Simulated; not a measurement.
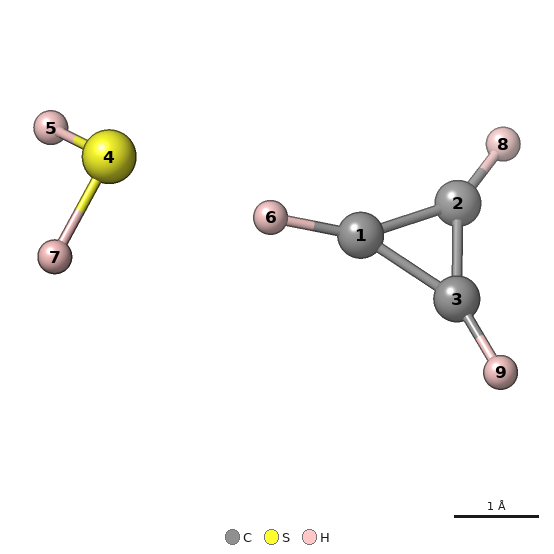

Orthographic view. Atoms fade into the background with distance from the viewer. Charge +1, singlet. The computed structure is the end point of a PBE-D4/def2-SVP optimisation. No frequency run is at hand to confirm it as a minimum.

Write the connection table.

C1: C2, C3, H6
C2: C1, C3, H8
C3: C1, C2, H9
S4: H5, H7
H5: S4
H6: C1
H7: S4
H8: C2
H9: C3

Timing: the calculation behind this (9 atoms in its input) took 27 s of wall time on 2 threads of Intel Xeon 6975P-C. The host was shared with other jobs. The program was a development build.
